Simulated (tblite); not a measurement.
# Frequency calculation of CH7O2Si3

- system: CH7O2Si3, multiplicity 2
- method: GFN2-xTB harmonic vibrations, gas phase (tblite 0.8.0)

It belongs to a series of runs on one base structure; here: H removed from Si.

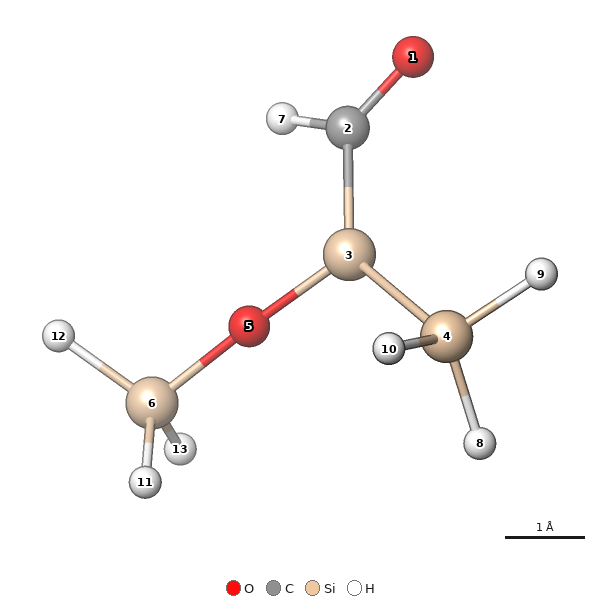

*The input geometry (ball-and-stick view, seen at a tilt; atoms are numbered from 1 in the order of the input).*

### The input
```
{"job": {"kind": "ir", "xc": "GFN2-xTB", "basis": "xTB"}, "charge": 0, "multiplicity": 2}
O      0.055560     3.474041     0.389706
C     -0.540757     2.399576     0.309275
Si     0.286582     0.748070     0.122151
Si     2.396981    -0.123169     0.007185
O     -0.839453    -0.423008     0.072371
Si    -1.906256    -1.642282    -0.002753
H     -1.649997     2.379353     0.338533
H      2.579270    -0.998700    -1.163692
H      3.363363     0.972254    -0.085619
H      2.749586    -0.935369     1.184747
H     -1.137237    -2.858967     0.251721
H     -2.899846    -1.378949     1.032941
H     -2.462185    -1.612364    -1.352886
```

The first line tells a small driver script what to run in tblite; the rest is the geometry in Å.

Machine: 1 CPU thread, shared host.

Run as:
```bash
OMP_NUM_THREADS=1 python <driver script> task.json out
```

### The program's output
```
mode    cm-1     km/mol
  1     -13.6      0.16
  2      13.2      0.38
  3      23.3      0.57
  4      36.7      0.21
  5      72.1      5.95
  6      81.5      2.60
  7     156.2     16.71
  8     179.3      8.25
  9     340.4     12.98
 10     415.3     53.04
 11     430.2     35.96
 12     473.2      0.62
 13     593.7     43.47
 14     595.6     42.83
 15     599.3     46.66
 16     654.5      2.62
 17     758.0    622.41
 18     768.1    293.61
 19     774.1    197.01
 20     781.6    239.95
 21     798.9     78.95
 22     813.5     34.81
 23     819.9    507.28
 24    1092.3    758.61
 25    1290.0     39.51
 26    1559.3    724.07
 27    2164.8    281.22
 28    2175.6    170.71
 29    2260.8    258.91
 30    2263.8    364.35
 31    2275.6    325.73
 32    2292.6    126.25
 33    2683.0    150.43
```

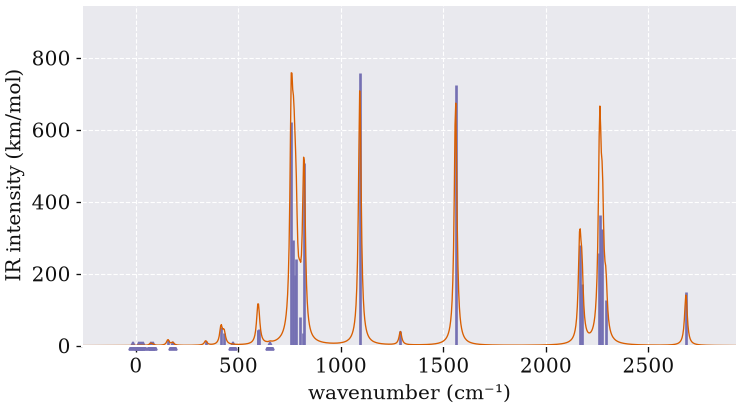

*Harmonic infrared spectrum, unscaled: sticks (degenerate modes added up, dark ones marked on the axis) with a Lorentzian envelope of 16 cm⁻¹ full width, scaled to the tallest stick; imaginary modes are drawn at negative wavenumbers.*

33 modes from 14i to 2683 cm⁻¹, 1 imaginary beyond 8i (14i cm⁻¹): not a clean minimum; so soft a mode can be a shallow saddle, an incomplete relaxation or noise of the force constants. The strongest line is at 1092 cm⁻¹ (759 km/mol).

### Results in brief

- outcome: converged
- total energy: −518.4490 eV
- zero-point energy: 43.2250 kcal/mol
- peak memory: 0.18 GiB

Timing: the GFN2-xTB harmonic vibrations run behind this (13 atoms in its input) took 0.39 s on one thread of Arm Neoverse V2. The machine was shared, so the time is rough.
